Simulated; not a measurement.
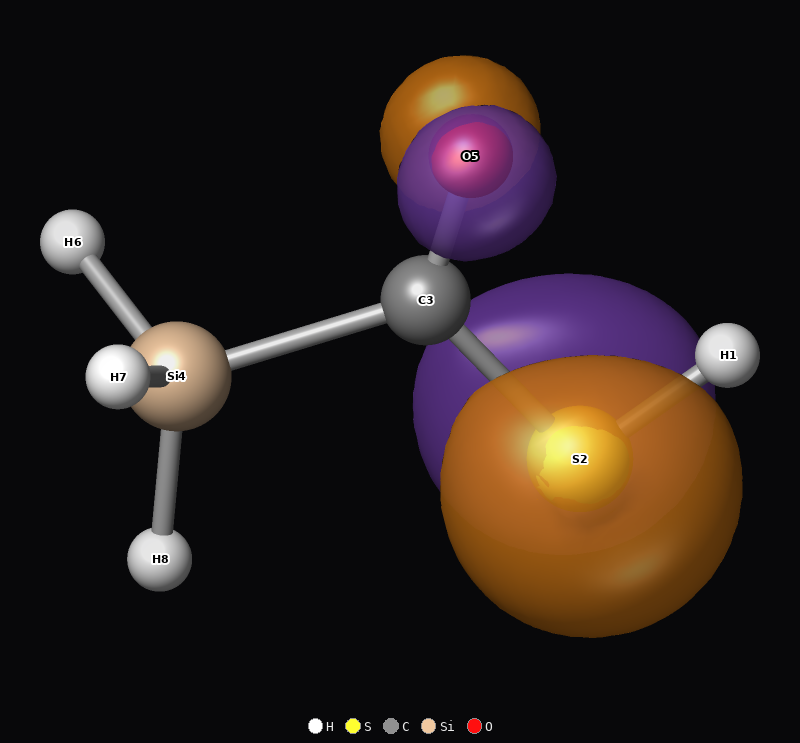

The picture shows: CH$_{4}$OSSi. The HOMO−1 at ±0.15 Å⁻³ᐟ² (orange and purple are the two phases), seen at an oblique angle.

The reactant side of a reaction path; geometry: PBE0-D4/def2-TZVP.

Computed with an electronic-structure code, RKS PBE0-D4/def2-TZVPP.

Input

```
crystal:
  periodic: [false, false, false]
  atoms:
    - {symbol: H, position_ang: [0.252420, -1.636541, -2.371673]}
    - {symbol: S, position_ang: [0.513036, -1.660607, -1.050921]}
    - {symbol: C, position_ang: [-0.127466, -0.025421, -0.729532]}
    - {symbol: Si, position_ang: [-0.024654, 0.547331, 1.107834]}
    - {symbol: O, position_ang: [-0.593125, 0.681573, -1.581831]}
    - {symbol: H, position_ang: [-1.408872, 0.832288, 1.553484]}
    - {symbol: H, position_ang: [0.798652, 1.779123, 1.134286]}
    - {symbol: H, position_ang: [0.589908, -0.517745, 1.938453]}
basis:
  gaussian: {orbitals: def2-TZVPP}
hamiltonian: {xc: pbe0, dispersion: d4}
output: {orbitals: {seedname: orbitals}}
```

Run with:

```sh
dft run in.yaml --threads 4 --pin off --events-out ev --progress --plain --max-ram 9574MiB
```

What is the character of this orbital?

Answer. By Hirshfeld shares it lies mainly on S2 (about 75 %) and O5 (about 15 %); largely a lone pair of S2. Its energy is −8.07 eV.

Time and hardware: the PBE0-D4/def2-TZVPP run behind this (8 atoms in its input) took 1.8 s on 4 threads of Arm Neoverse V1. The host was shared, so the time is rough. The program was a development build.
